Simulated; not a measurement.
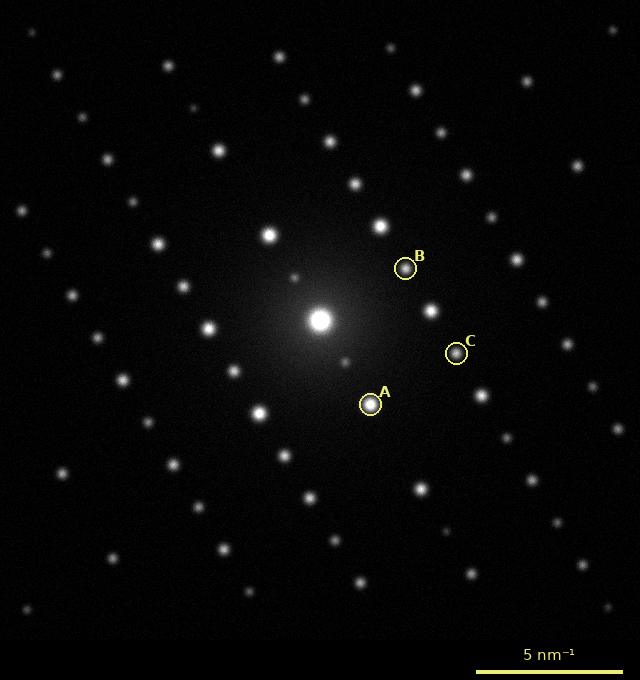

Simulated selected-area electron diffraction pattern (200 kV, kinematic approximation, thin crystal, B = 0.8 Å² for all atoms). The zone axis points towards the electron source and the pattern is seen from the source side.

Crystal: Pa₂O, space group P-3m1 (No. 164), a = 3.37 Å, c = 5.91 Å (hexagonal axes). Structure: the geometry relaxed at fixed volume with DFT PBEsol, scalar-relativistic, plane waves, PAW; the starting structure was generated, so it need not be a known form of this composition.

Spot A is indexed 0 0 -2 and spot B 0 1 0.

### What are the indices of the remaining marked spot?

C = A + B = 0 1 -2 (d = 2.076 Å).

### Which zone axis is this?

The cross product of A and B is parallel to [100]; every spot obeys hu + kv + lw = 0.

The PBEsol fixed-volume relaxation behind this (3 atoms in its input) needed 22 s on 4 threads (processor not recorded). The program was a development build.
